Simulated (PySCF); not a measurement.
# C₇H₇PSi (SMILES C#Cc1cc([SiH3])ccp1): what the fields show

```tsv
atom	x (Å)	y (Å)	z (Å)
C	3.7665	-1.2624	0.0565
C	2.7462	-0.6347	0.1523
C	1.5347	0.0845	0.2637
C	0.3651	-0.5222	-0.1787
C	-0.8994	0.0489	-0.1308
Si	-2.4037	-0.9148	-0.7427
C	-1.0716	1.3346	0.3849
C	-0.0558	2.1229	0.8753
P	1.6222	1.6917	0.9586
H	4.6592	-1.8073	-0.0249
H	0.4598	-1.5206	-0.5905
H	-3.2116	-0.0354	-1.5911
H	-1.9392	-2.0758	-1.5024
H	-3.1965	-1.3476	0.4121
H	-2.0774	1.7381	0.3966
H	-0.3061	3.1091	1.2494
```

Geometry: GFN2-xTB.

Theory: PBE0/pcSseg-1, SCF density, gas phase, non-relativistic in PySCF.

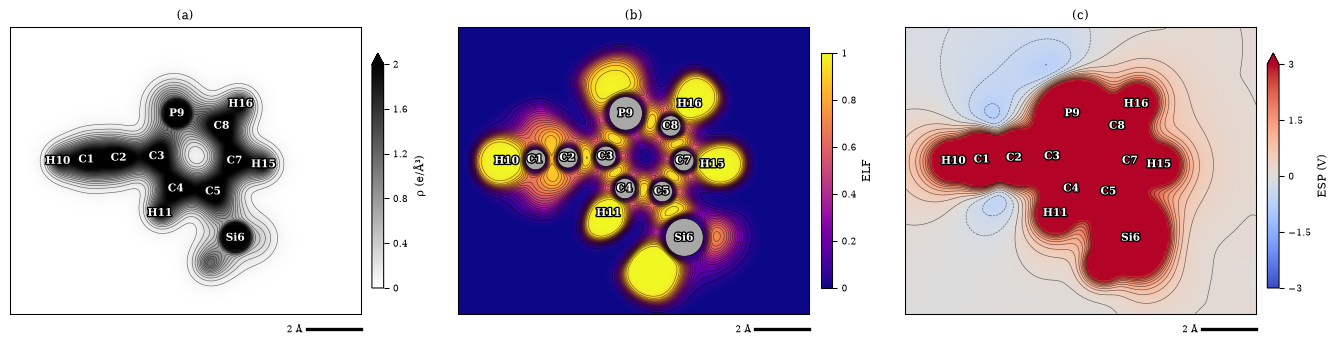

Figure 1. (a) electron density; (b) ELF; (c) electrostatic potential on the plane of atoms C3, C4 and H11. Grey discs cover the atomic cores in the ELF map.

Q: Read the bonding off the picture.

A:
- The plane passes through C, Si, P and H nuclei.
- C–C (1.20 Å): ρ is about 2.7 e/Å³ halfway; the ELF peaks at about 0.85 between the atoms (a short, multiple covalent bond).
- C–P (1.73 Å): ρ is about 1.3 e/Å³ halfway; the ELF peaks at about 0.95 between the atoms (localised, covalent bonding).
- C–Si (1.89 Å): ρ at the midpoint is about 0.93 e/Å³; the ELF peaks at about 0.95 between the atoms: a covalent bond.
- C–H (1.05 Å): ρ at the midpoint is about 2.1 e/Å³; the ELF climbs to about 1 towards the hydrogen, as it does in any bond to H (a covalent bond by its length).
- C–C (1.38 Å): ρ at the midpoint is about 2.1 e/Å³; the ELF peaks at about 0.95 between the atoms: a covalent bond.
- The ELF also peaks beside P9, away from the bonds: lone-pair regions.
- In this plane, outside the dense part of the molecule, the potential is most negative (−0.8 V) near C1.

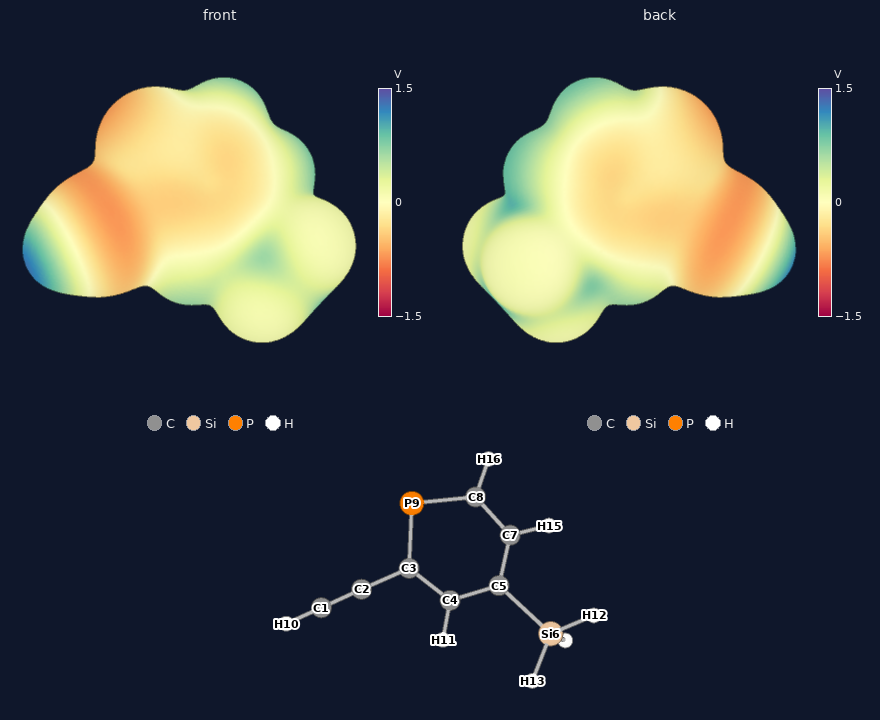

Figure 2. The electrostatic potential painted on the density surface at 0.001 e/bohr³, seen from the front and from behind; the colour scale runs from red (negative) to blue (positive). The bare structure is drawn below in the same view.

Q: Which sites attract a positive test charge, and which a negative one?

A: A positive charge is drawn to the negative regions and a negative charge to the positive ones. The most negative region (about −0.7 V) lies over C1, C2 and P9, the most positive (about +1.2 V) over H10.

Q: What dipole moment does the calculation give?

A: Its dipole moment is 1.37 D.

Timing: the PBE0/pcSseg-1 NMR shielding run behind this (16 atoms in its input) needed 35 s (wall time) on one thread of AMD EPYC 9R14, with a peak memory of 0.91 GiB. The host was shared with other jobs.
